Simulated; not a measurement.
# Ta2Ru: one candidate structure

Aim: relax Ta2Ru from this start, TiSi2 type (Fddd, No. 70), and see where it ends.

Program: an electronic-structure code. Level of theory: DFT PBE, scalar-relativistic, plane waves, PAW. These are calculated values, not measurements.

### Step 1. Starting point

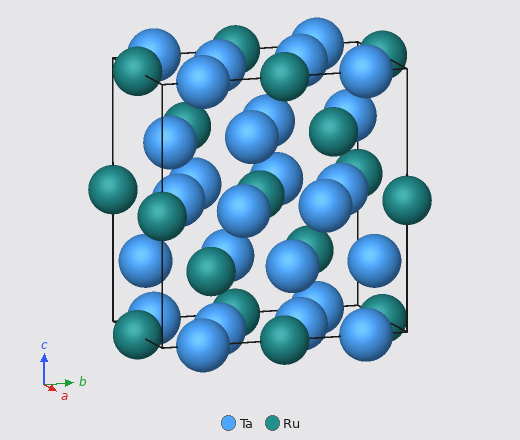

Start, viewed slightly off an axis; tantalum blue, ruthenium teal. The cell drawn here is the conventional one.

Coordinates:

```
Ta Ru
1.0
     0.00000    4.13193    4.27592
     2.39458    0.00000    4.27592
     2.39458    4.13193    0.00000
Ta Ru
4 2
Direct
  0.08300 0.41700 0.08300
  0.41700 0.08300 0.41700
  0.16700 0.83300 0.16700
  0.83300 0.16700 0.83300
  0.75000 0.75000 0.75000
  0.50000 0.50000 0.50000
```

### Step 2. A first look at the start

The input, input.yaml:

```yaml
crystal:
  lattice:
    - [0.0, 4.1319342538, 4.2759198209]
    - [2.3945753027, 0.0, 4.2759198209]
    - [2.3945753027, 4.1319342538, 0.0]
  atoms:
    - { symbol: Ta, position: [0.083, 0.417, 0.083] }
    - { symbol: Ta, position: [0.417, 0.083, 0.417] }
    - { symbol: Ta, position: [0.167, 0.833, 0.167] }
    - { symbol: Ta, position: [0.833, 0.167, 0.833] }
    - { symbol: Ru, position: [0.75, 0.75, 0.75] }
    - { symbol: Ru, position: [0.5, 0.5, 0.5] }
basis:
  ecutwfc: 420
kpoints:
  mp_grid: { grid: [6, 6, 6] }
hamiltonian:
  xc: pbe
scf:
  occupations: { method: gaussian, width: 0.1 }
  lower_state_search: "off"
output:
  forces: true
  stress: true
  eigenvalues: true
```

Run with:

```sh
> dft run input.yaml --threads 1 --pin off --max-ram 2560MiB --backend cpu --events-out ev --progress --plain --runs-dir out
```

What it wrote (excerpt; [...] marks lines left out):

```text
Warning: RAYON_NUM_THREADS=1 ignored (pool sized by the plan → 1); use --threads N
[...]
Pseudopotentials: kind: paw
Pseudopotential: Ta, paw, valence charge 13, recommended cutoff 420 eV (normal), Ta.paw
Pseudopotential: Ru, paw, valence charge 16, recommended cutoff 420 eV (normal), Ru.paw
Functional definition: PBE
[...]
Crystal: 6 atoms, lattice volume = 84.614 Å³
Basis set: ecut = 420 eV, 1627 PW (Γ), exchange–correlation on 80×72×64 points (8 copies of the dense FFT grid, shifted against one another)
Bands: 51, of which v1, the nominal top of the filled ones, is band 42 counted from 1 (41 counted from 0)
Symmetry: 8 space group operations
Space group: Fddd (ITA 70), of the structure as read, at distance tolerance 4.4e-5 Å
[...]
SCF converged after 6 iterations
Free energy (F): -51483.499634 eV
[...]
E sigma→0 (E₀):  -51483.483470 eV
Entropy (-TS):   -0.032329 eV (-5.388 meV/atom)
Fermi energy:    24.261461 eV
[...]
--- Forces (eV/Å), atoms counted from 1 ---
  atom   1  Ta     0.00000000    -0.10709872     0.00000000
  atom   2  Ta     0.00000000     0.10709872     0.00000000
  atom   3  Ta     0.00000000     0.10709872     0.00000000
  atom   4  Ta     0.00000000    -0.10709872     0.00000000
  atom   5  Ru    -0.00000000     0.00000000     0.00000000
  atom   6  Ru     0.00000000     0.00000000     0.00000000
[...]
--- Stress (GPa, compression-positive) ---
       75.212471       0.000000       0.000000
        0.000000      41.348592       0.000000
        0.000000       0.000000      68.670252
  P = ⅓ Tr σ = 61.7438 GPa (617.438 kbar)
--- Band table (eV; the first three rows and the last of 46) ---
[...]
```

Wall time 20 s (1 thread of Intel Xeon at 2.50GHz (Skylake/Cascade Lake), shared host); peak memory 0.47 GiB.

Read-out: pressure 61.7 GPa, largest force 0.11 eV/Å, gap on this mesh none (metal). With stress or forces this large, a rough relaxation on a coarse mesh goes ahead of the careful one.

[end of part 1 of 3]
